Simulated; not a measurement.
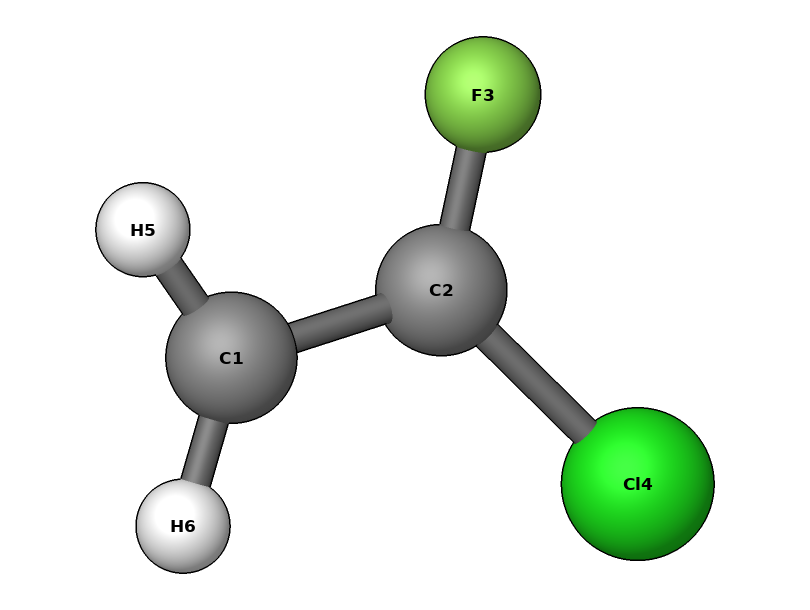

The questions are on Mulliken charges. Geometry: atoms displaced at random (about 0.12 Å) from a stationary point of PBE0-D4. Properties computed with RKS PBE0-D4/def2-TZVPP.

### Which atom carries the highest charge (most positive or least negative)?

C2 (0.21 e).

### And the lowest?

C1 (−0.28 e).

List the Mulliken charges.

| atom | value (e) |
| --- | --- |
| C1 | −0.28 |
| C2 | 0.21 |
| F3 | −0.10 |
| Cl4 | −0.05 |
| H5 | 0.11 |
| H6 | 0.12 |

Mulliken values depend strongly on the basis set and can even reverse the polarity of a bond.

Cost: the PBE0-D4/def2-TZVPP run behind this (6 atoms in its input) took 4.4 s (wall time) on 2 threads (processor not recorded). The program was a development build.
